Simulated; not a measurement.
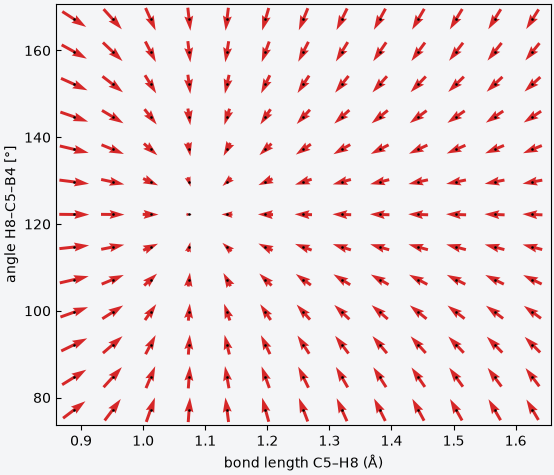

CH₂B₂ClFO, SMILES FB(Cl)B1CO1. 
- First axis: bond length C5–H8. Second axis: angle H8–C5–B4.
- Nothing is relaxed (all other coordinates rigid).
- The scan uses a 13 × 13 grid.
- Points are written as (first, second).
- The reference is spin-restricted, which grows unreliable where a bond is stretched far.
- These are results of an electronic-structure code, RHF/def2-SVP, not measurements.

Drawn: dots at the grid points, arrows along the force (downhill), their lengths compressed.

The arrows alone are given. Where is the energy lowest?

Answer. The arrows converge at about (1.085 Å, 122°) (read from the interpolated surface).

The energy map of the same scan:

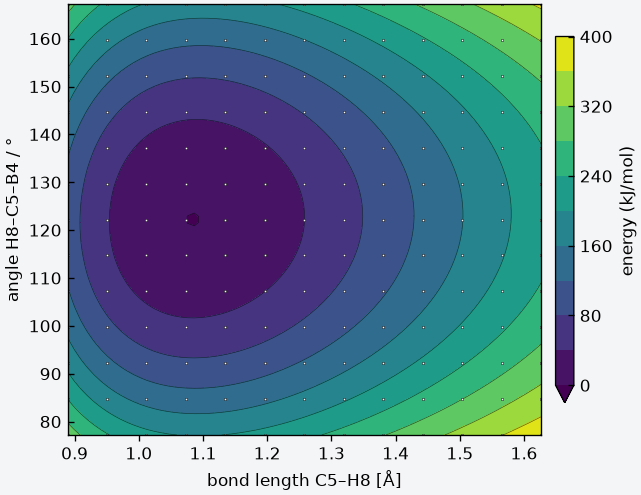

Energies are in kJ/mol, from the lowest grid point; between grid points the surface is interpolated.

Cost: the run behind this (8 atoms in its input) needed 5.5 min on one thread of Arm Neoverse V2. The host was shared with other jobs. The program was a development build.
